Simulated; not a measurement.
**Molecular dynamics, with input and output: AlSiH7O2 (part 1 of 4)**

System: AlSiH7O2.
Method: RKS revPBE/def2-SVP.

It belongs to a series of runs on one base structure; here: dynamics from the highest image of the converged band.

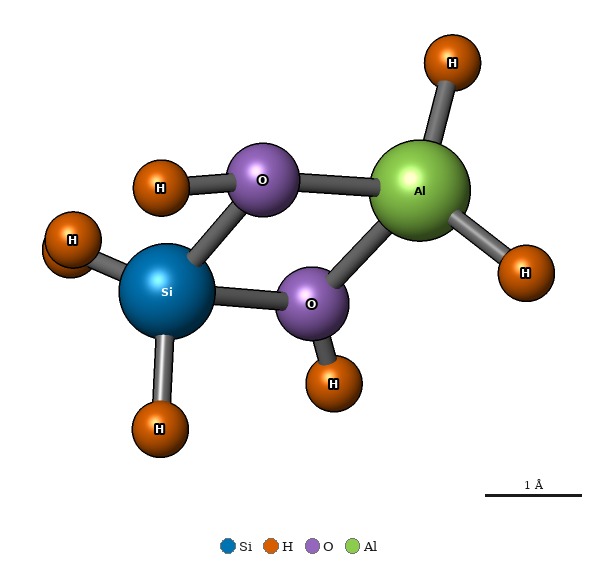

**Figure 1.** The structure as given in the input (ball-and-stick view, seen at a tilt). Sticks mark near contacts. Bond lengths as drawn: Al–H 1.60 Å, Al–O 1.88 to 1.93 Å, H–O 0.97 to 1.23 Å, H–Si 1.50 Å and O–Si 1.75 to 1.88 Å.

### Input
```yaml
crystal:
  periodic: [false, false, false]
  atoms:
    - { symbol: Si, position_ang: [0.149197, 0.239931, 0.259091] }
    - { symbol: H, position_ang: [-1.229242, 0.461685, 1.338243] }
    - { symbol: O, position_ang: [1.94525, 0.299347, -0.308925] }
    - { symbol: H, position_ang: [2.315831, -0.396128, -0.878106] }
    - { symbol: H, position_ang: [-0.47592, 1.021884, -0.851531] }
    - { symbol: H, position_ang: [-0.038654, -1.245808, 0.203496] }
    - { symbol: O, position_ang: [0.807744, 1.041293, 1.663951] }
    - { symbol: Al, position_ang: [2.65597, 1.052224, 1.319058] }
    - { symbol: H, position_ang: [3.465975, -0.079487, 2.116008] }
    - { symbol: H, position_ang: [3.23041, 2.523477, 1.0715] }
    - { symbol: H, position_ang: [-0.394561, 0.878488, 1.866715] }
basis:
  gaussian: { orbitals: def2-SVP }
hamiltonian:
  xc: revpbe
md:
  timestep: 0.5
  n_steps: 200
  ensemble: nve
  temperature: 100.0
  initial_velocities: maxwell_boltzmann
  seed: 10058
```

Machine: 2 threads of Arm Neoverse V1, 24 GiB of memory available, shared host.

Command:
```bash
dft run input.yaml --threads 2 --pin off --max-ram 3072MiB --backend cpu --events-out ev --progress --plain --runs-dir out
```

### Log
```
Engine: dft, aarch64-unknown-linux-gnu
Functional definition: revPBE
  parameter kappa = 1.245
  parameter beta = 0.06672455060314922
  exchange = pbe_x(kappa = kappa, mu = beta*pi^2/3)
  correlation = pbe_c(beta = beta)
1081 factors; their error is unknown
mean field evaluation 1: about -18663.1954 eV, gradient 6.9e1 eV
mean field evaluation 2: about -18621.8803 eV, gradient 1.6e2 eV
mean field evaluation 4: about -18671.3419 eV, gradient 1.5e1 eV
mean field evaluation 8: about -18671.6830 eV, gradient 1.6e-1 eV
mean field evaluation 16: about -18671.6830 eV, gradient 2.1e-5 eV
mean field -18671.68301009 eV, -686.1716944994 hartree, gradient 2.1e-5 eV, S^2 0.000000; 0 other end points of the search recorded, 0 dependent functions left out
the calculation of the forces begins
reference -18671.68306423 eV, -686.1716964890 hartree; 25, 25 occupied and 74, 74 virtual orbitals, 1081 factors
md step     0: t =     0.00 fs  T =   100.0 K  F+E_penalty+E_count = -18671.68301009 eV  E_kin = 0.116334 eV  conserved = -18671.56667609 eV  (25 SCF iters)
these checks for a lower state are left out or cut short: starts, cluster_reference, orbital_swaps, neighbouring_geometries, increment
1081 factors; their error is unknown
mean field -18671.67929609 eV, -686.1715580126 hartree, gradient 8.8e-6 eV, S^2 0.000000; 0 other end points of the search recorded, 0 dependent functions left out
the calculation of the forces begins
reference -18671.67935024 eV, -686.1715600026 hartree; 25, 25 occupied and 74, 74 virtual orbitals, 1081 factors
md step     1: t =     0.50 fs  T =    96.9 K  F+E_penalty+E_count = -18671.67929609 eV  E_kin = 0.112699 eV  conserved = -18671.56659668 eV  (30 SCF iters)
[... from here on the SCF iterations and repeated set-up lines of each step are left out, up to the last step ...]
md step     2: t =     1.00 fs  T =    88.5 K  F+E_penalty+E_count = -18671.66935673 eV  E_kin = 0.102951 eV  conserved = -18671.56640524 eV  (30 SCF iters)
md step     3: t =     1.50 fs  T =    77.4 K  F+E_penalty+E_count = -18671.65618975 eV  E_kin = 0.090013 eV  conserved = -18671.56617696 eV  (30 SCF iters)
md step     4: t =     2.00 fs  T =    66.6 K  F+E_penalty+E_count = -18671.64340775 eV  E_kin = 0.077425 eV  conserved = -18671.56598263 eV  (30 SCF iters)
md step     5: t =     2.50 fs  T =    58.6 K  F+E_penalty+E_count = -18671.63409243 eV  E_kin = 0.068217 eV  conserved = -18671.56587502 eV  (30 SCF iters)
md step     6: t =     3.00 fs  T =    55.1 K  F+E_penalty+E_count = -18671.62994824 eV  E_kin = 0.064069 eV  conserved = -18671.56587964 eV  (30 SCF iters)
md step     7: t =     3.50 fs  T =    55.8 K  F+E_penalty+E_count = -18671.63090771 eV  E_kin = 0.064920 eV  conserved = -18671.56598770 eV  (30 SCF iters)
md step     8: t =     4.00 fs  T =    59.4 K  F+E_penalty+E_count = -18671.63528947 eV  E_kin = 0.069136 eV  conserved = -18671.56615394 eV  (31 SCF iters)
md step     9: t =     4.50 fs  T =    63.8 K  F+E_penalty+E_count = -18671.64053734 eV  E_kin = 0.074234 eV  conserved = -18671.56630383 eV  (31 SCF iters)
md step    10: t =     5.00 fs  T =    67.1 K  F+E_penalty+E_count = -18671.64438778 eV  E_kin = 0.078026 eV  conserved = -18671.56636205 eV  (31 SCF iters)
md step    11: t =     5.50 fs  T =    68.5 K  F+E_penalty+E_count = -18671.64600360 eV  E_kin = 0.079705 eV  conserved = -18671.56629820 eV  (30 SCF iters)
md step    12: t =     6.00 fs  T =    69.0 K  F+E_penalty+E_count = -18671.64638725 eV  E_kin = 0.080226 eV  conserved = -18671.56616081 eV  (30 SCF iters)
md step    13: t =     6.50 fs  T =    70.1 K  F+E_penalty+E_count = -18671.64760360 eV  E_kin = 0.081546 eV  conserved = -18671.56605798 eV  (30 SCF iters)
md step    14: t =     7.00 fs  T =    73.1 K  F+E_penalty+E_count = -18671.65114920 eV  E_kin = 0.085070 eV  conserved = -18671.56607956 eV  (30 SCF iters)
md step    15: t =     7.50 fs  T =    77.7 K  F+E_penalty+E_count = -18671.65664067 eV  E_kin = 0.090423 eV  conserved = -18671.56621783 eV  (30 SCF iters)
md step    16: t =     8.00 fs  T =    82.1 K  F+E_penalty+E_count = -18671.66193049 eV  E_kin = 0.095556 eV  conserved = -18671.56637425 eV  (26 SCF iters)
md step    17: t =     8.50 fs  T =    84.4 K  F+E_penalty+E_count = -18671.66458418 eV  E_kin = 0.098149 eV  conserved = -18671.56643535 eV  (30 SCF iters)
md step    18: t =     9.00 fs  T =    83.6 K  F+E_penalty+E_count = -18671.66359012 eV  E_kin = 0.097239 eV  conserved = -18671.56635156 eV  (30 SCF iters)
md step    19: t =     9.50 fs  T =    80.8 K  F+E_penalty+E_count = -18671.66016573 eV  E_kin = 0.094016 eV  conserved = -18671.56614961 eV  (30 SCF iters)
md step    20: t =    10.00 fs  T =    78.6 K  F+E_penalty+E_count = -18671.65739281 eV  E_kin = 0.091490 eV  conserved = -18671.56590252 eV  (30 SCF iters)
md step    21: t =    10.50 fs  T =    80.3 K  F+E_penalty+E_count = -18671.65911836 eV  E_kin = 0.093431 eV  conserved = -18671.56568750 eV  (30 SCF iters)
md step    22: t =    11.00 fs  T =    88.7 K  F+E_penalty+E_count = -18671.66873676 eV  E_kin = 0.103174 eV  conserved = -18671.56556286 eV  (30 SCF iters)
md step    23: t =    11.50 fs  T =   105.5 K  F+E_penalty+E_count = -18671.68825210 eV  E_kin = 0.122693 eV  conserved = -18671.56555949 eV  (31 SCF iters)
md step    24: t =    12.00 fs  T =   130.8 K  F+E_penalty+E_count = -18671.71778733 eV  E_kin = 0.152108 eV  conserved = -18671.56567952 eV  (29 SCF iters)
md step    25: t =    12.50 fs  T =   163.0 K  F+E_penalty+E_count = -18671.75557791 eV  E_kin = 0.189681 eV  conserved = -18671.56589648 eV  (29 SCF iters)
md step    26: t =    13.00 fs  T =   199.7 K  F+E_penalty+E_count = -18671.79844460 eV  E_kin = 0.232288 eV  conserved = -18671.56615705 eV  (29 SCF iters)
md step    27: t =    13.50 fs  T =   237.5 K  F+E_penalty+E_count = -18671.84269063 eV  E_kin = 0.276299 eV  conserved = -18671.56639122 eV  (30 SCF iters)
md step    28: t =    14.00 fs  T =   274.0 K  F+E_penalty+E_count = -18671.88523259 eV  E_kin = 0.318700 eV  conserved = -18671.56653246 eV  (30 SCF iters)
md step    29: t =    14.50 fs  T =   307.8 K  F+E_penalty+E_count = -18671.92460639 eV  E_kin = 0.358060 eV  conserved = -18671.56654676 eV  (29 SCF iters)
md step    30: t =    15.00 fs  T =   339.5 K  F+E_penalty+E_count = -18671.96142574 eV  E_kin = 0.394983 eV  conserved = -18671.56644227 eV  (29 SCF iters)
md step    31: t =    15.50 fs  T =   371.2 K  F+E_penalty+E_count = -18671.99812422 eV  E_kin = 0.431861 eV  conserved = -18671.56626362 eV  (29 SCF iters)
md step    32: t =    16.00 fs  T =   405.7 K  F+E_penalty+E_count = -18672.03810373 eV  E_kin = 0.472016 eV  conserved = -18671.56608739 eV  (29 SCF iters)
md step    33: t =    16.50 fs  T =   445.6 K  F+E_penalty+E_count = -18672.08439833 eV  E_kin = 0.518366 eV  conserved = -18671.56603262 eV  (30 SCF iters)
md step    34: t =    17.00 fs  T =   491.4 K  F+E_penalty+E_count = -18672.13786008 eV  E_kin = 0.571639 eV  conserved = -18671.56622112 eV  (27 SCF iters)
md step    35: t =    17.50 fs  T =   540.6 K  F+E_penalty+E_count = -18672.19559089 eV  E_kin = 0.628942 eV  conserved = -18671.56664903 eV  (28 SCF iters)
md step    36: t =    18.00 fs  T =   588.1 K  F+E_penalty+E_count = -18672.25129403 eV  E_kin = 0.684167 eV  conserved = -18671.56712657 eV  (27 SCF iters)
md step    37: t =    18.50 fs  T =   628.2 K  F+E_penalty+E_count = -18672.29819051 eV  E_kin = 0.730783 eV  conserved = -18671.56740756 eV  (27 SCF iters)
md step    38: t =    19.00 fs  T =   657.8 K  F+E_penalty+E_count = -18672.33262490 eV  E_kin = 0.765247 eV  conserved = -18671.56737793 eV  (27 SCF iters)
md step    39: t =    19.50 fs  T =   677.9 K  F+E_penalty+E_count = -18672.35571463 eV  E_kin = 0.788605 eV  conserved = -18671.56710954 eV  (27 SCF iters)
md step    40: t =    20.00 fs  T =   692.4 K  F+E_penalty+E_count = -18672.37224533 eV  E_kin = 0.805473 eV  conserved = -18671.56677267 eV  (27 SCF iters)
md step    41: t =    20.50 fs  T =   706.2 K  F+E_penalty+E_count = -18672.38804573 eV  E_kin = 0.821520 eV  conserved = -18671.56652547 eV  (27 SCF iters)
md step    42: t =    21.00 fs  T =   723.0 K  F+E_penalty+E_count = -18672.40749688 eV  E_kin = 0.841043 eV  conserved = -18671.56645344 eV  (27 SCF iters)
md step    43: t =    21.50 fs  T =   744.0 K  F+E_penalty+E_count = -18672.43212580 eV  E_kin = 0.865563 eV  conserved = -18671.56656304 eV  (28 SCF iters)
md step    44: t =    22.00 fs  T =   768.2 K  F+E_penalty+E_count = -18672.46045018 eV  E_kin = 0.893652 eV  conserved = -18671.56679834 eV  (27 SCF iters)
md step    45: t =    22.50 fs  T =   792.3 K  F+E_penalty+E_count = -18672.48881528 eV  E_kin = 0.921741 eV  conserved = -18671.56707431 eV  (27 SCF iters)
md step    46: t =    23.00 fs  T =   812.7 K  F+E_penalty+E_count = -18672.51270449 eV  E_kin = 0.945390 eV  conserved = -18671.56731435 eV  (28 SCF iters)
md step    47: t =    23.50 fs  T =   825.6 K  F+E_penalty+E_count = -18672.52792505 eV  E_kin = 0.960449 eV  conserved = -18671.56747576 eV  (27 SCF iters)
md step    48: t =    24.00 fs  T =   828.5 K  F+E_penalty+E_count = -18672.53131970 eV  E_kin = 0.963783 eV  conserved = -18671.56753655 eV  (27 SCF iters)
md step    49: t =    24.50 fs  T =   819.8 K  F+E_penalty+E_count = -18672.52119514 eV  E_kin = 0.953732 eV  conserved = -18671.56746284 eV  (28 SCF iters)
md step    50: t =    25.00 fs  T =   800.0 K  F+E_penalty+E_count = -18672.49787734 eV  E_kin = 0.930648 eV  conserved = -18671.56722961 eV  (28 SCF iters)
md step    51: t =    25.50 fs  T =   771.2 K  F+E_penalty+E_count = -18672.46409457 eV  E_kin = 0.897196 eV  conserved = -18671.56689826 eV  (28 SCF iters)
md step    52: t =    26.00 fs  T =   737.1 K  F+E_penalty+E_count = -18672.42411898 eV  E_kin = 0.857482 eV  conserved = -18671.56663648 eV  (28 SCF iters)
md step    53: t =    26.50 fs  T =   700.5 K  F+E_penalty+E_count = -18672.38147818 eV  E_kin = 0.814900 eV  conserved = -18671.56657795 eV  (27 SCF iters)
md step    54: t =    27.00 fs  T =   662.3 K  F+E_penalty+E_count = -18672.33711851 eV  E_kin = 0.770442 eV  conserved = -18671.56667657 eV  (25 SCF iters)
md step    55: t =    27.50 fs  T =   621.7 K  F+E_penalty+E_count = -18672.28997880 eV  E_kin = 0.723225 eV  conserved = -18671.56675411 eV  (28 SCF iters)
md step    56: t =    28.00 fs  T =   578.3 K  F+E_penalty+E_count = -18672.23938354 eV  E_kin = 0.672704 eV  conserved = -18671.56667962 eV  (28 SCF iters)
md step    57: t =    28.50 fs  T =   533.3 K  F+E_penalty+E_count = -18672.18684542 eV  E_kin = 0.620379 eV  conserved = -18671.56646663 eV  (28 SCF iters)
md step    58: t =    29.00 fs  T =   489.7 K  F+E_penalty+E_count = -18672.13586003 eV  E_kin = 0.569632 eV  conserved = -18671.56622755 eV  (28 SCF iters)
md step    59: t =    29.50 fs  T =   450.6 K  F+E_penalty+E_count = -18672.09025582 eV  E_kin = 0.524178 eV  conserved = -18671.56607798 eV  (28 SCF iters)
md step    60: t =    30.00 fs  T =   418.1 K  F+E_penalty+E_count = -18672.05247386 eV  E_kin = 0.486403 eV  conserved = -18671.56607058 eV  (29 SCF iters)
md step    61: t =    30.50 fs  T =   392.5 K  F+E_penalty+E_count = -18672.02275168 eV  E_kin = 0.456565 eV  conserved = -18671.56618650 eV  (30 SCF iters)
md step    62: t =    31.00 fs  T =   372.2 K  F+E_penalty+E_count = -18671.99940896 eV  E_kin = 0.433051 eV  conserved = -18671.56635792 eV  (28 SCF iters)
md step    63: t =    31.50 fs  T =   355.3 K  F+E_penalty+E_count = -18671.97987579 eV  E_kin = 0.413359 eV  conserved = -18671.56651634 eV  (29 SCF iters)
md step    64: t =    32.00 fs  T =   339.7 K  F+E_penalty+E_count = -18671.96177990 eV  E_kin = 0.395154 eV  conserved = -18671.56662546 eV  (29 SCF iters)
md step    65: t =    32.50 fs  T =   324.0 K  F+E_penalty+E_count = -18671.94355169 eV  E_kin = 0.376870 eV  conserved = -18671.56668175 eV  (29 SCF iters)
md step    66: t =    33.00 fs  T =   307.7 K  F+E_penalty+E_count = -18671.92457306 eV  E_kin = 0.357906 eV  conserved = -18671.56666705 eV  (27 SCF iters)
md step    67: t =    33.50 fs  T =   291.4 K  F+E_penalty+E_count = -18671.90550187 eV  E_kin = 0.338978 eV  conserved = -18671.56652376 eV  (27 SCF iters)
md step    68: t =    34.00 fs  T =   277.4 K  F+E_penalty+E_count = -18671.88900026 eV  E_kin = 0.322762 eV  conserved = -18671.56623863 eV  (28 SCF iters)
md step    69: t =    34.50 fs  T =   269.7 K  F+E_penalty+E_count = -18671.87968655 eV  E_kin = 0.313735 eV  conserved = -18671.56595193 eV  (28 SCF iters)
md step    70: t =    35.00 fs  T =   271.6 K  F+E_penalty+E_count = -18671.88191053 eV  E_kin = 0.316010 eV  conserved = -18671.56590085 eV  (28 SCF iters)
md step    71: t =    35.50 fs  T =   283.8 K  F+E_penalty+E_count = -18671.89635767 eV  E_kin = 0.330183 eV  conserved = -18671.56617504 eV  (28 SCF iters)
md step    72: t =    36.00 fs  T =   302.8 K  F+E_penalty+E_count = -18671.91884055 eV  E_kin = 0.352241 eV  conserved = -18671.56659911 eV  (25 SCF iters)
md step    73: t =    36.50 fs  T =   323.2 K  F+E_penalty+E_count = -18671.94288845 eV  E_kin = 0.375989 eV  conserved = -18671.56689988 eV  (29 SCF iters)
md step    74: t =    37.00 fs  T =   341.1 K  F+E_penalty+E_count = -18671.96378417 eV  E_kin = 0.396839 eV  conserved = -18671.56694510 eV  (29 SCF iters)
md step    75: t =    37.50 fs  T =   355.7 K  F+E_penalty+E_count = -18671.98063753 eV  E_kin = 0.413840 eV  conserved = -18671.56679728 eV  (29 SCF iters)
md step    76: t =    38.00 fs  T =   368.7 K  F+E_penalty+E_count = -18671.99557711 eV  E_kin = 0.428969 eV  conserved = -18671.56660769 eV  (28 SCF iters)
md step    77: t =    38.50 fs  T =   382.6 K  F+E_penalty+E_count = -18672.01153163 eV  E_kin = 0.445039 eV  conserved = -18671.56649310 eV  (28 SCF iters)
md step    78: t =    39.00 fs  T =   398.8 K  F+E_penalty+E_count = -18672.03041255 eV  E_kin = 0.463929 eV  conserved = -18671.56648339 eV  (28 SCF iters)
md step    79: t =    39.50 fs  T =   417.8 K  F+E_penalty+E_count = -18672.05254359 eV  E_kin = 0.486003 eV  conserved = -18671.56654047 eV  (28 SCF iters)
md step    80: t =    40.00 fs  T =   438.9 K  F+E_penalty+E_count = -18672.07714536 eV  E_kin = 0.510538 eV  conserved = -18671.56660736 eV  (28 SCF iters)
md step    81: t =    40.50 fs  T =   461.1 K  F+E_penalty+E_count = -18672.10311135 eV  E_kin = 0.536445 eV  conserved = -18671.56666622 eV  (28 SCF iters)
md step    82: t =    41.00 fs  T =   483.5 K  F+E_penalty+E_count = -18672.12924559 eV  E_kin = 0.562492 eV  conserved = -18671.56675398 eV  (28 SCF iters)
md step    83: t =    41.50 fs  T =   504.5 K  F+E_penalty+E_count = -18672.15375676 eV  E_kin = 0.586850 eV  conserved = -18671.56690660 eV  (27 SCF iters)
md step    84: t =    42.00 fs  T =   521.6 K  F+E_penalty+E_count = -18672.17381623 eV  E_kin = 0.606740 eV  conserved = -18671.56707580 eV  (28 SCF iters)
md step    85: t =    42.50 fs  T =   532.3 K  F+E_penalty+E_count = -18672.18636568 eV  E_kin = 0.619246 eV  conserved = -18671.56712015 eV  (28 SCF iters)
md step    86: t =    43.00 fs  T =   535.8 K  F+E_penalty+E_count = -18672.19021118 eV  E_kin = 0.623275 eV  conserved = -18671.56693576 eV  (27 SCF iters)
md step    87: t =    43.50 fs  T =   533.7 K  F+E_penalty+E_count = -18672.18753552 eV  E_kin = 0.620932 eV  conserved = -18671.56660400 eV  (28 SCF iters)
md step    88: t =    44.00 fs  T =   529.9 K  F+E_penalty+E_count = -18672.18278118 eV  E_kin = 0.616419 eV  conserved = -18671.56636225 eV  (28 SCF iters)
md step    89: t =    44.50 fs  T =   526.9 K  F+E_penalty+E_count = -18672.17935511 eV  E_kin = 0.612972 eV  conserved = -18671.56638280 eV  (28 SCF iters)
md step    90: t =    45.00 fs  T =   524.8 K  F+E_penalty+E_count = -18672.17718778 eV  E_kin = 0.610579 eV  conserved = -18671.56660900 eV  (26 SCF iters)
md step    91: t =    45.50 fs  T =   521.4 K  F+E_penalty+E_count = -18672.17341033 eV  E_kin = 0.606573 eV  conserved = -18671.56683736 eV  (28 SCF iters)
md step    92: t =    46.00 fs  T =   514.2 K  F+E_penalty+E_count = -18672.16512703 eV  E_kin = 0.598212 eV  conserved = -18671.56691470 eV  (28 SCF iters)
md step    93: t =    46.50 fs  T =   502.7 K  F+E_penalty+E_count = -18672.15158656 eV  E_kin = 0.584756 eV  conserved = -18671.56683095 eV  (28 SCF iters)
md step    94: t =    47.00 fs  T =   488.0 K  F+E_penalty+E_count = -18672.13437586 eV  E_kin = 0.567710 eV  conserved = -18671.56666611 eV  (28 SCF iters)
md step    95: t =    47.50 fs  T =   472.6 K  F+E_penalty+E_count = -18672.11626675 eV  E_kin = 0.549764 eV  conserved = -18671.56650312 eV  (28 SCF iters)
md step    96: t =    48.00 fs  T =   458.7 K  F+E_penalty+E_count = -18672.09997097 eV  E_kin = 0.533589 eV  conserved = -18671.56638173 eV  (28 SCF iters)
md step    97: t =    48.50 fs  T =   448.0 K  F+E_penalty+E_count = -18672.08750039 eV  E_kin = 0.521193 eV  conserved = -18671.56630711 eV  (28 SCF iters)
md step    98: t =    49.00 fs  T =   441.6 K  F+E_penalty+E_count = -18672.08003011 eV  E_kin = 0.513742 eV  conserved = -18671.56628848 eV  (28 SCF iters)
md step    99: t =    49.50 fs  T =   439.6 K  F+E_penalty+E_count = -18672.07773153 eV  E_kin = 0.511367 eV  conserved = -18671.56636447 eV  (28 SCF iters)
md step   100: t =    50.00 fs  T =   440.7 K  F+E_penalty+E_count = -18672.07923718 eV  E_kin = 0.512660 eV  conserved = -18671.56657682 eV  (28 SCF iters)
md step   101: t =    50.50 fs  T =   442.1 K  F+E_penalty+E_count = -18672.08115817 eV  E_kin = 0.514268 eV  conserved = -18671.56688984 eV  (28 SCF iters)
md step   102: t =    51.00 fs  T =   439.8 K  F+E_penalty+E_count = -18672.07877609 eV  E_kin = 0.511635 eV  conserved = -18671.56714077 eV  (28 SCF iters)
md step   103: t =    51.50 fs  T =   431.0 K  F+E_penalty+E_count = -18672.06853734 eV  E_kin = 0.501417 eV  conserved = -18671.56711995 eV  (29 SCF iters)
md step   104: t =    52.00 fs  T =   416.3 K  F+E_penalty+E_count = -18672.05107686 eV  E_kin = 0.484311 eV  conserved = -18671.56676570 eV  (29 SCF iters)
md step   105: t =    52.50 fs  T =   400.3 K  F+E_penalty+E_count = -18672.03192993 eV  E_kin = 0.465640 eV  conserved = -18671.56628987 eV  (29 SCF iters)
md step   106: t =    53.00 fs  T =   388.8 K  F+E_penalty+E_count = -18672.01829952 eV  E_kin = 0.452268 eV  conserved = -18671.56603163 eV  (29 SCF iters)
```

Cost: the revPBE/def2-SVP dynamics run behind this (11 atoms in its input) needed 5.9 min on 2 threads of Arm Neoverse V1. The machine was shared, so the time is rough. The program was a development build.
